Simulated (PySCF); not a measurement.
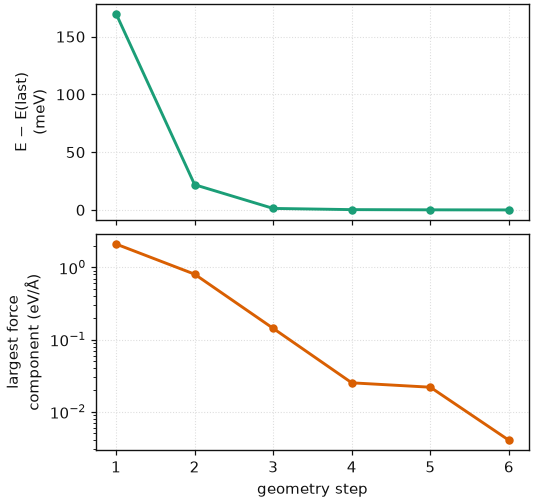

History of a geometry optimisation. The start has point group C2v, which is kept. A held symmetry can leave a saddle point.

System: FeSe2 molecule.
Method: PySCF 2.14.0, RKS-based B3LYP, Fe def2-SVP, Se def2-SVP; non-relativistic Hamiltonian; density fitting.

Q: How did it end, and what did it gain?

A: The optimisation met its thresholds at geometry 6, counting the start as the first. The energy fell by about 170 meV from the first step to the last. The largest force component goes from about 2.1 eV/Å at the start to 4 × 10⁻³ eV/Å at the end.

The PySCF run behind this (3 atoms in its input) needed 11 s on 4 threads (processor not recorded).
